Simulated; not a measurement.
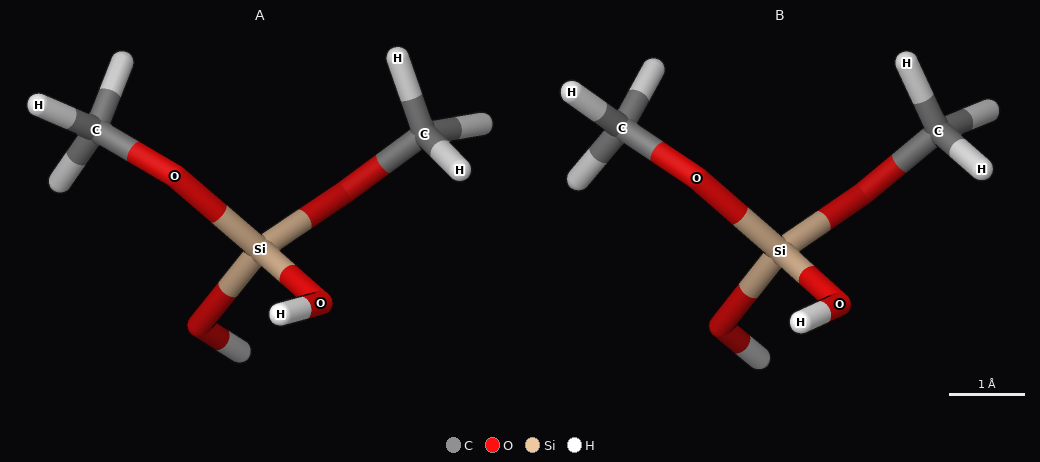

Two geometries of C2H8O4Si, drawn at one scale. One is the start of a relaxation, the other its converged end. Style: stick. Shown face on.

Computed with an electronic-structure code, RKS PBE0-D4/def2-TZVP. (force threshold 0.005 eV/Å; at most 150 steps)

Which of the two is the end point?

Structure B is the relaxed one. The start comes from PBE-D4/def2-SVP. The largest moves after the best rigid fit, 0.25 Å, are those of H atoms. By element the largest moves are H 0.25 Å, C 0.09 Å, O 0.05 Å, Si 0.02 Å. Among the contacts that change: O–Si 1.663 → 1.630 Å, C–H 1.110 → 1.091 Å, H–O 0.973 → 0.958 Å, C–O 1.418 → 1.412 Å. Among the angles between lasting bonds that change: Si–O–H 113.7° → 116.8°. The energy falls by 13.1 kJ/mol in 12 geometry steps. Largest force component: 0.99 eV/Å at the start, 0.002 eV/Å at the end.

Cost: the PBE0-D4/def2-TZVP relaxation behind this (15 atoms in its input) took 1.7 min of wall time on 4 threads of Arm Neoverse V1. The host was shared, and the program was a development build.
